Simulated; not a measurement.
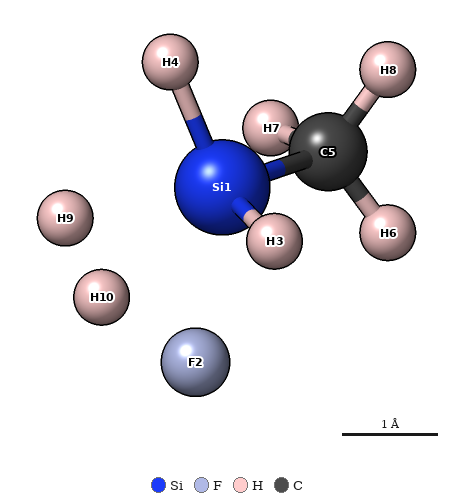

*The input geometry (ball-and-stick view, seen at a tilt; atoms are numbered from 1 in the order of the input).*

**Molecular dynamics of CH₇FSi (part 1 of 3)**

- system: CH₇FSi
- method: RHF/def2-SVP

It belongs to a series of runs on one base structure; here: dynamics from the highest image of the converged band. Figures and captions count atoms from 1; the log counts them from 0 in places.

## What the program printed
```
Engine: dft, aarch64-unknown-linux-gnu
Functional definition: HF
  exchange = exact_x
  correlation = 0
861 factors; integrals over basis functions are off by at most 4.8e-4 eV
mean field evaluation 1: about -11699.2600 eV, gradient 3.2e1 eV
mean field evaluation 2: about -11699.2873 eV, gradient 3.2e1 eV
mean field evaluation 4: about -11701.6721 eV, gradient 3.0e0 eV
mean field evaluation 8: about -11701.7050 eV, gradient 1.1e-4 eV
mean field -11701.70501439 eV, -430.0297275783 hartree, gradient 2.1e-5 eV, S^2 0.000000; 0 other end points of the search recorded, 0 dependent functions left out
the calculation of the forces begins
reference -11701.70501439 eV, -430.0297275783 hartree; 18, 18 occupied and 63, 63 virtual orbitals, 861 factors
md step     0: t =     0.00 fs  T =   300.0 K  F+E_penalty+E_count = -11701.70501439 eV  E_kin = 0.310224 eV  conserved = -11701.39479039 eV  (32 SCF iters)
these checks for a lower state are left out or cut short: starts, cluster_reference, orbital_swaps, neighbouring_geometries, increment
861 factors; integrals over basis functions are off by at most 4.7e-4 eV
mean field evaluation 16: about -11701.6966 eV, gradient 2.7e-3 eV
mean field -11701.69659903 eV, -430.0294183194 hartree, gradient 2.7e-5 eV, S^2 0.000000; 0 other end points of the search recorded, 0 dependent functions left out
the calculation of the forces begins
reference -11701.69659903 eV, -430.0294183194 hartree; 18, 18 occupied and 63, 63 virtual orbitals, 861 factors
md step     1: t =     0.50 fs  T =   291.9 K  F+E_penalty+E_count = -11701.69659903 eV  E_kin = 0.301855 eV  conserved = -11701.39474392 eV  (33 SCF iters)
[... from here on the SCF iterations and repeated set-up lines of each step are left out, up to the last step ...]
md step     2: t =     1.00 fs  T =   269.0 K  F+E_penalty+E_count = -11701.67256514 eV  E_kin = 0.278116 eV  conserved = -11701.39444927 eV  (33 SCF iters)
md step     3: t =     1.50 fs  T =   235.8 K  F+E_penalty+E_count = -11701.63783904 eV  E_kin = 0.243866 eV  conserved = -11701.39397309 eV  (33 SCF iters)
md step     4: t =     2.00 fs  T =   199.8 K  F+E_penalty+E_count = -11701.60009679 eV  E_kin = 0.206643 eV  conserved = -11701.39345366 eV  (33 SCF iters)
md step     5: t =     2.50 fs  T =   168.8 K  F+E_penalty+E_count = -11701.56758432 eV  E_kin = 0.174529 eV  conserved = -11701.39305544 eV  (33 SCF iters)
md step     6: t =     3.00 fs  T =   148.6 K  F+E_penalty+E_count = -11701.54657055 eV  E_kin = 0.153669 eV  conserved = -11701.39290178 eV  (25 SCF iters)
md step     7: t =     3.50 fs  T =   141.6 K  F+E_penalty+E_count = -11701.53946368 eV  E_kin = 0.146444 eV  conserved = -11701.39302004 eV  (25 SCF iters)
md step     8: t =     4.00 fs  T =   146.1 K  F+E_penalty+E_count = -11701.54440816 eV  E_kin = 0.151076 eV  conserved = -11701.39333255 eV  (32 SCF iters)
md step     9: t =     4.50 fs  T =   157.4 K  F+E_penalty+E_count = -11701.55647826 eV  E_kin = 0.162778 eV  conserved = -11701.39370051 eV  (32 SCF iters)
md step    10: t =     5.00 fs  T =   170.0 K  F+E_penalty+E_count = -11701.56982684 eV  E_kin = 0.175841 eV  conserved = -11701.39398609 eV  (32 SCF iters)
md step    11: t =     5.50 fs  T =   179.6 K  F+E_penalty+E_count = -11701.57983766 eV  E_kin = 0.185736 eV  conserved = -11701.39410197 eV  (32 SCF iters)
md step    12: t =     6.00 fs  T =   184.2 K  F+E_penalty+E_count = -11701.58453684 eV  E_kin = 0.190513 eV  conserved = -11701.39402415 eV  (32 SCF iters)
md step    13: t =     6.50 fs  T =   184.9 K  F+E_penalty+E_count = -11701.58501035 eV  E_kin = 0.191227 eV  conserved = -11701.39378322 eV  (32 SCF iters)
md step    14: t =     7.00 fs  T =   185.2 K  F+E_penalty+E_count = -11701.58494641 eV  E_kin = 0.191501 eV  conserved = -11701.39344546 eV  (32 SCF iters)
md step    15: t =     7.50 fs  T =   190.0 K  F+E_penalty+E_count = -11701.58959334 eV  E_kin = 0.196501 eV  conserved = -11701.39309272 eV  (32 SCF iters)
md step    16: t =     8.00 fs  T =   204.7 K  F+E_penalty+E_count = -11701.60445766 eV  E_kin = 0.211653 eV  conserved = -11701.39280469 eV  (32 SCF iters)
md step    17: t =     8.50 fs  T =   233.4 K  F+E_penalty+E_count = -11701.63404704 eV  E_kin = 0.241401 eV  conserved = -11701.39264563 eV  (31 SCF iters)
md step    18: t =     9.00 fs  T =   278.7 K  F+E_penalty+E_count = -11701.68086971 eV  E_kin = 0.288203 eV  conserved = -11701.39266655 eV  (31 SCF iters)
md step    19: t =     9.50 fs  T =   340.2 K  F+E_penalty+E_count = -11701.74468124 eV  E_kin = 0.351758 eV  conserved = -11701.39292309 eV  (32 SCF iters)
md step    20: t =    10.00 fs  T =   414.2 K  F+E_penalty+E_count = -11701.82175186 eV  E_kin = 0.428267 eV  conserved = -11701.39348453 eV  (32 SCF iters)
md step    21: t =    10.50 fs  T =   492.9 K  F+E_penalty+E_count = -11701.90407559 eV  E_kin = 0.509691 eV  conserved = -11701.39438414 eV  (32 SCF iters)
md step    22: t =    11.00 fs  T =   564.7 K  F+E_penalty+E_count = -11701.97938103 eV  E_kin = 0.583940 eV  conserved = -11701.39544063 eV  (32 SCF iters)
md step    23: t =    11.50 fs  T =   617.5 K  F+E_penalty+E_count = -11702.03456144 eV  E_kin = 0.638552 eV  conserved = -11701.39600994 eV  (32 SCF iters)
md step    24: t =    12.00 fs  T =   648.3 K  F+E_penalty+E_count = -11702.06557471 eV  E_kin = 0.670440 eV  conserved = -11701.39513434 eV  (32 SCF iters)
md step    25: t =    12.50 fs  T =   674.4 K  F+E_penalty+E_count = -11702.09015707 eV  E_kin = 0.697352 eV  conserved = -11701.39280547 eV  (32 SCF iters)
md step    26: t =    13.00 fs  T =   728.8 K  F+E_penalty+E_count = -11702.14487411 eV  E_kin = 0.753644 eV  conserved = -11701.39122995 eV  (33 SCF iters)
md step    27: t =    13.50 fs  T =   831.7 K  F+E_penalty+E_count = -11702.25259409 eV  E_kin = 0.860048 eV  conserved = -11701.39254580 eV  (33 SCF iters)
md step    28: t =    14.00 fs  T =   965.6 K  F+E_penalty+E_count = -11702.39383837 eV  E_kin = 0.998475 eV  conserved = -11701.39536302 eV  (32 SCF iters)
md step    29: t =    14.50 fs  T =  1091.9 K  F+E_penalty+E_count = -11702.52598241 eV  E_kin = 1.129086 eV  conserved = -11701.39689601 eV  (32 SCF iters)
md step    30: t =    15.00 fs  T =  1186.3 K  F+E_penalty+E_count = -11702.62320704 eV  E_kin = 1.226761 eV  conserved = -11701.39644582 eV  (32 SCF iters)
md step    31: t =    15.50 fs  T =  1251.8 K  F+E_penalty+E_count = -11702.68942317 eV  E_kin = 1.294466 eV  conserved = -11701.39495736 eV  (32 SCF iters)
md step    32: t =    16.00 fs  T =  1308.0 K  F+E_penalty+E_count = -11702.74596903 eV  E_kin = 1.352532 eV  conserved = -11701.39343747 eV  (32 SCF iters)
md step    33: t =    16.50 fs  T =  1376.7 K  F+E_penalty+E_count = -11702.81606423 eV  E_kin = 1.423613 eV  conserved = -11701.39245115 eV  (32 SCF iters)
md step    34: t =    17.00 fs  T =  1472.7 K  F+E_penalty+E_count = -11702.91515129 eV  E_kin = 1.522885 eV  conserved = -11701.39226620 eV  (33 SCF iters)
md step    35: t =    17.50 fs  T =  1598.6 K  F+E_penalty+E_count = -11703.04611319 eV  E_kin = 1.653112 eV  conserved = -11701.39300110 eV  (32 SCF iters)
md step    36: t =    18.00 fs  T =  1743.5 K  F+E_penalty+E_count = -11703.19750577 eV  E_kin = 1.802952 eV  conserved = -11701.39455406 eV  (32 SCF iters)
md step    37: t =    18.50 fs  T =  1885.4 K  F+E_penalty+E_count = -11703.34596012 eV  E_kin = 1.949653 eV  conserved = -11701.39630747 eV  (32 SCF iters)
md step    38: t =    19.00 fs  T =  2001.7 K  F+E_penalty+E_count = -11703.46683732 eV  E_kin = 2.069909 eV  conserved = -11701.39692840 eV  (33 SCF iters)
md step    39: t =    19.50 fs  T =  2088.0 K  F+E_penalty+E_count = -11703.55440946 eV  E_kin = 2.159146 eV  conserved = -11701.39526329 eV  (32 SCF iters)
md step    40: t =    20.00 fs  T =  2169.5 K  F+E_penalty+E_count = -11703.63613385 eV  E_kin = 2.243485 eV  conserved = -11701.39264888 eV  (33 SCF iters)
md step    41: t =    20.50 fs  T =  2280.0 K  F+E_penalty+E_count = -11703.75033577 eV  E_kin = 2.357752 eV  conserved = -11701.39258373 eV  (32 SCF iters)
md step    42: t =    21.00 fs  T =  2420.0 K  F+E_penalty+E_count = -11703.89783521 eV  E_kin = 2.502440 eV  conserved = -11701.39539532 eV  (32 SCF iters)
md step    43: t =    21.50 fs  T =  2553.0 K  F+E_penalty+E_count = -11704.03769147 eV  E_kin = 2.640058 eV  conserved = -11701.39763359 eV  (32 SCF iters)
md step    44: t =    22.00 fs  T =  2647.0 K  F+E_penalty+E_count = -11704.13467770 eV  E_kin = 2.737228 eV  conserved = -11701.39744959 eV  (32 SCF iters)
md step    45: t =    22.50 fs  T =  2700.4 K  F+E_penalty+E_count = -11704.18821905 eV  E_kin = 2.792398 eV  conserved = -11701.39582145 eV  (31 SCF iters)
md step    46: t =    23.00 fs  T =  2733.9 K  F+E_penalty+E_count = -11704.22123920 eV  E_kin = 2.827041 eV  conserved = -11701.39419782 eV  (32 SCF iters)
md step    47: t =    23.50 fs  T =  2770.8 K  F+E_penalty+E_count = -11704.25857749 eV  E_kin = 2.865224 eV  conserved = -11701.39335319 eV  (32 SCF iters)
md step    48: t =    24.00 fs  T =  2824.2 K  F+E_penalty+E_count = -11704.31392834 eV  E_kin = 2.920450 eV  conserved = -11701.39347872 eV  (32 SCF iters)
md step    49: t =    24.50 fs  T =  2892.8 K  F+E_penalty+E_count = -11704.38586459 eV  E_kin = 2.991365 eV  conserved = -11701.39450002 eV  (29 SCF iters)
md step    50: t =    25.00 fs  T =  2961.6 K  F+E_penalty+E_count = -11704.45872838 eV  E_kin = 3.062542 eV  conserved = -11701.39618675 eV  (29 SCF iters)
md step    51: t =    25.50 fs  T =  3006.2 K  F+E_penalty+E_count = -11704.50666461 eV  E_kin = 3.108608 eV  conserved = -11701.39805649 eV  (29 SCF iters)
md step    52: t =    26.00 fs  T =  3001.3 K  F+E_penalty+E_count = -11704.50257797 eV  E_kin = 3.103540 eV  conserved = -11701.39903830 eV  (29 SCF iters)
md step    53: t =    26.50 fs  T =  2937.1 K  F+E_penalty+E_count = -11704.43502879 eV  E_kin = 3.037175 eV  conserved = -11701.39785381 eV  (29 SCF iters)
md step    54: t =    27.00 fs  T =  2834.3 K  F+E_penalty+E_count = -11704.32570356 eV  E_kin = 2.930904 eV  conserved = -11701.39479910 eV  (29 SCF iters)
md step    55: t =    27.50 fs  T =  2735.4 K  F+E_penalty+E_count = -11704.22154412 eV  E_kin = 2.828572 eV  conserved = -11701.39297198 eV  (29 SCF iters)
md step    56: t =    28.00 fs  T =  2664.6 K  F+E_penalty+E_count = -11704.14987794 eV  E_kin = 2.755370 eV  conserved = -11701.39450827 eV  (29 SCF iters)
md step    57: t =    28.50 fs  T =  2603.7 K  F+E_penalty+E_count = -11704.08952378 eV  E_kin = 2.692456 eV  conserved = -11701.39706746 eV  (29 SCF iters)
md step    58: t =    29.00 fs  T =  2518.6 K  F+E_penalty+E_count = -11704.00224171 eV  E_kin = 2.604472 eV  conserved = -11701.39777001 eV  (29 SCF iters)
md step    59: t =    29.50 fs  T =  2396.6 K  F+E_penalty+E_count = -11703.87477668 eV  E_kin = 2.478238 eV  conserved = -11701.39653910 eV  (29 SCF iters)
md step    60: t =    30.00 fs  T =  2252.1 K  F+E_penalty+E_count = -11703.72349670 eV  E_kin = 2.328855 eV  conserved = -11701.39464165 eV  (29 SCF iters)
md step    61: t =    30.50 fs  T =  2111.9 K  F+E_penalty+E_count = -11703.57686931 eV  E_kin = 2.183855 eV  conserved = -11701.39301449 eV  (29 SCF iters)
md step    62: t =    31.00 fs  T =  2000.2 K  F+E_penalty+E_count = -11703.46042707 eV  E_kin = 2.068389 eV  conserved = -11701.39203852 eV  (31 SCF iters)
md step    63: t =    31.50 fs  T =  1932.1 K  F+E_penalty+E_count = -11703.38976635 eV  E_kin = 1.997933 eV  conserved = -11701.39183374 eV  (29 SCF iters)
md step    64: t =    32.00 fs  T =  1910.6 K  F+E_penalty+E_count = -11703.36812490 eV  E_kin = 1.975687 eV  conserved = -11701.39243749 eV  (29 SCF iters)
md step    65: t =    32.50 fs  T =  1926.6 K  F+E_penalty+E_count = -11703.38601826 eV  E_kin = 1.992296 eV  conserved = -11701.39372216 eV  (29 SCF iters)
md step    66: t =    33.00 fs  T =  1962.2 K  F+E_penalty+E_count = -11703.42414528 eV  E_kin = 2.029052 eV  conserved = -11701.39509358 eV  (29 SCF iters)
md step    67: t =    33.50 fs  T =  2000.1 K  F+E_penalty+E_count = -11703.46359269 eV  E_kin = 2.068231 eV  conserved = -11701.39536130 eV  (29 SCF iters)
md step    68: t =    34.00 fs  T =  2040.4 K  F+E_penalty+E_count = -11703.50361077 eV  E_kin = 2.109922 eV  conserved = -11701.39368889 eV  (29 SCF iters)
md step    69: t =    34.50 fs  T =  2107.4 K  F+E_penalty+E_count = -11703.57087683 eV  E_kin = 2.179191 eV  conserved = -11701.39168602 eV  (29 SCF iters)
md step    70: t =    35.00 fs  T =  2225.6 K  F+E_penalty+E_count = -11703.69392459 eV  E_kin = 2.301488 eV  conserved = -11701.39243665 eV  (29 SCF iters)
md step    71: t =    35.50 fs  T =  2383.9 K  F+E_penalty+E_count = -11703.86078743 eV  E_kin = 2.465129 eV  conserved = -11701.39565873 eV  (29 SCF iters)
md step    72: t =    36.00 fs  T =  2538.5 K  F+E_penalty+E_count = -11704.02303145 eV  E_kin = 2.625017 eV  conserved = -11701.39801427 eV  (30 SCF iters)
md step    73: t =    36.50 fs  T =  2653.8 K  F+E_penalty+E_count = -11704.14225720 eV  E_kin = 2.744277 eV  conserved = -11701.39797981 eV  (29 SCF iters)
md step    74: t =    37.00 fs  T =  2725.5 K  F+E_penalty+E_count = -11704.21487085 eV  E_kin = 2.818395 eV  conserved = -11701.39647556 eV  (29 SCF iters)
md step    75: t =    37.50 fs  T =  2771.9 K  F+E_penalty+E_count = -11704.26121082 eV  E_kin = 2.866409 eV  conserved = -11701.39480153 eV  (29 SCF iters)
md step    76: t =    38.00 fs  T =  2816.3 K  F+E_penalty+E_count = -11704.30601216 eV  E_kin = 2.912314 eV  conserved = -11701.39369851 eV  (29 SCF iters)
md step    77: t =    38.50 fs  T =  2874.5 K  F+E_penalty+E_count = -11704.36592180 eV  E_kin = 2.972474 eV  conserved = -11701.39344734 eV  (29 SCF iters)
md step    78: t =    39.00 fs  T =  2949.6 K  F+E_penalty+E_count = -11704.44425235 eV  E_kin = 3.050145 eV  conserved = -11701.39410703 eV  (29 SCF iters)
md step    79: t =    39.50 fs  T =  3031.0 K  F+E_penalty+E_count = -11704.52989713 eV  E_kin = 3.134335 eV  conserved = -11701.39556218 eV  (30 SCF iters)
md step    80: t =    40.00 fs  T =  3096.9 K  F+E_penalty+E_count = -11704.59974489 eV  E_kin = 3.202399 eV  conserved = -11701.39734610 eV  (30 SCF iters)
md step    81: t =    40.50 fs  T =  3122.2 K  F+E_penalty+E_count = -11704.62701010 eV  E_kin = 3.228608 eV  conserved = -11701.39840163 eV  (30 SCF iters)
md step    82: t =    41.00 fs  T =  3095.2 K  F+E_penalty+E_count = -11704.59807377 eV  E_kin = 3.200674 eV  conserved = -11701.39739940 eV  (30 SCF iters)
md step    83: t =    41.50 fs  T =  3033.1 K  F+E_penalty+E_count = -11704.53092086 eV  E_kin = 3.136459 eV  conserved = -11701.39446146 eV  (30 SCF iters)
md step    84: t =    42.00 fs  T =  2976.1 K  F+E_penalty+E_count = -11704.46997264 eV  E_kin = 3.077483 eV  conserved = -11701.39248924 eV  (32 SCF iters)
md step    85: t =    42.50 fs  T =  2949.5 K  F+E_penalty+E_count = -11704.44381411 eV  E_kin = 3.050064 eV  conserved = -11701.39375050 eV  (31 SCF iters)
md step    86: t =    43.00 fs  T =  2938.0 K  F+E_penalty+E_count = -11704.43436652 eV  E_kin = 3.038133 eV  conserved = -11701.39623339 eV  (32 SCF iters)
md step    87: t =    43.50 fs  T =  2907.7 K  F+E_penalty+E_count = -11704.40387999 eV  E_kin = 3.006768 eV  conserved = -11701.39711235 eV  (31 SCF iters)
md step    88: t =    44.00 fs  T =  2842.7 K  F+E_penalty+E_count = -11704.33583162 eV  E_kin = 2.939622 eV  conserved = -11701.39620950 eV  (32 SCF iters)
md step    89: t =    44.50 fs  T =  2752.4 K  F+E_penalty+E_count = -11704.24088645 eV  E_kin = 2.846164 eV  conserved = -11701.39472260 eV  (32 SCF iters)
md step    90: t =    45.00 fs  T =  2656.5 K  F+E_penalty+E_count = -11704.14053631 eV  E_kin = 2.746996 eV  conserved = -11701.39354004 eV  (33 SCF iters)
md step    91: t =    45.50 fs  T =  2572.3 K  F+E_penalty+E_count = -11704.05290355 eV  E_kin = 2.659919 eV  conserved = -11701.39298447 eV  (33 SCF iters)
md step    92: t =    46.00 fs  T =  2508.1 K  F+E_penalty+E_count = -11703.98666237 eV  E_kin = 2.593550 eV  conserved = -11701.39311243 eV  (34 SCF iters)
md step    93: t =    46.50 fs  T =  2461.8 K  F+E_penalty+E_count = -11703.93961328 eV  E_kin = 2.545712 eV  conserved = -11701.39390098 eV  (33 SCF iters)
md step    94: t =    47.00 fs  T =  2421.5 K  F+E_penalty+E_count = -11703.89924683 eV  E_kin = 2.504066 eV  conserved = -11701.39518111 eV  (33 SCF iters)
md step    95: t =    47.50 fs  T =  2369.1 K  F+E_penalty+E_count = -11703.84624651 eV  E_kin = 2.449881 eV  conserved = -11701.39636554 eV  (32 SCF iters)
md step    96: t =    48.00 fs  T =  2290.2 K  F+E_penalty+E_count = -11703.76457635 eV  E_kin = 2.368273 eV  conserved = -11701.39630341 eV  (32 SCF iters)
```

Time and hardware: the run behind this (10 atoms in its input) took 3.1 min (wall time) on one thread of Arm Neoverse V1, with a peak memory of 0.15 GiB. Launch command: `dft run input.yaml --threads 1 --pin off --max-ram 2048MiB --backend cpu --events-out ev --progress --plain --runs-dir out`. The host was shared, so the time is rough. The program was a development build.
